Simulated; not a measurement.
# Single-point calculation of C2H5Al (charge +1)

C2H5Al, charge +1, multiplicity 2, computed with MP2/6-31G*, UHF.

The geometry was optimised with MP2/6-31G*.

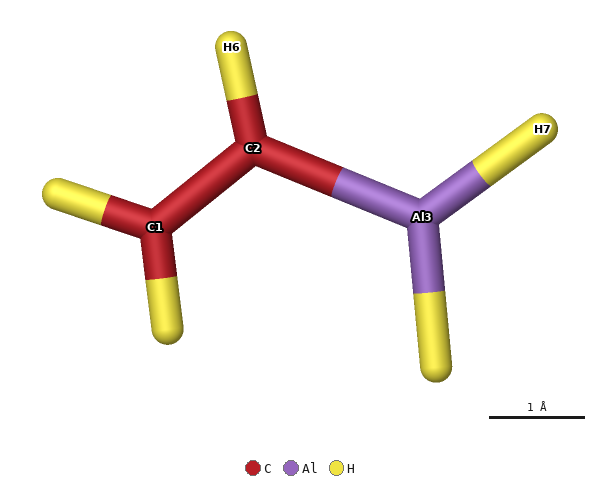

*The structure as given in the input (stick view, seen at a tilt; atoms are numbered from 1 in the order of the input). Sticks mark near contacts.*

Bond lengths as drawn: Al–C 1.95 Å, Al–H 1.59 Å, C–C 1.35 Å and C–H 1.09 Å.

**The input**
```yaml
crystal:
  periodic: [false, false, false]
  atoms:
    - symbol: C
      position_ang: [-1.038223, 0.834122, -0.359711]
    - symbol: C
      position_ang: [0.204930, 0.654301, 0.140583]
    - symbol: Al
      position_ang: [0.936043, -1.144675, 0.263735]
    - symbol: H
      position_ang: [-1.647473, -0.002492, -0.698071]
    - symbol: H
      position_ang: [-1.504716, 1.814590, -0.455455]
    - symbol: H
      position_ang: [0.738873, 1.552680, 0.453751]
    - symbol: H
      position_ang: [2.392746, -1.427907, 0.841562]
    - symbol: H
      position_ang: [0.009821, -2.337818, -0.242195]
basis:
  gaussian:
    orbitals: "6-31G*"
total_charge: 1
magnetization:
  spin_polarized: true
  initial_magnetization: 1
correlation:
  method: mp2
```

Machine: 1 thread of Arm Neoverse V2, 24 GiB of memory available, shared host.

Launch command:
```bash
dft run input.yaml --threads 1 --pin off --max-ram 3480MiB --events-out events.jsonl --progress --plain --runs-dir runs
```

**Output**
```
Functional definition: HF
  name "HF"
  exchange = exact_x
  correlation = 0
612 factors; integrals over basis functions are off by at most 1.0e-3 eV
mean field evaluation 1: about -8705.6095 eV, gradient 2.9e1 eV
mean field evaluation 2: about -8705.6575 eV, gradient 2.9e1 eV
mean field evaluation 4: about -8712.1535 eV, gradient 8.3e0 eV
mean field evaluation 8: about -8712.7596 eV, gradient 2.9e-1 eV
mean field evaluation 16: about -8711.9465 eV, gradient 5.4e0 eV
mean field evaluation 32: about -8711.8015 eV, gradient 1.7e-1 eV
mean field -8712.76180487 eV, -320.1880906069 hartree, gradient 2.9e-6 eV, S^2 0.753962; 4 other end points of the search recorded, 0 dependent functions left out
7 core orbitals not correlated: weight in the atoms' cores, before any rotation towards them, 1.000 or more for the frozen orbitals, at most 0.000 for the correlated occupied ones
reference -8712.76180487 eV, -320.1880906069 hartree; 8, 7 occupied and 44, 45 virtual orbitals, 612 factors
second order -6.82798557 eV of doubles, -0.00000000 eV of singles
Total energy: -8719.58979044 eV, -320.4390144485 hartree
```

**Key numbers**

| quantity | value |
| --- | --- |
| outcome | converged |
| total energy | −320.439014 hartree |
| SCF energy | −320.188091 hartree |
| MP2 energy | −320.439014 hartree |
| correlation energy | −0.250924 hartree |
| basis functions | 59 |
| ⟨S²⟩ | 0.754 |
| SCF solution under orbital rotations | stable |
| wall time | 1.4 s |
| peak memory | 0.11 GiB |
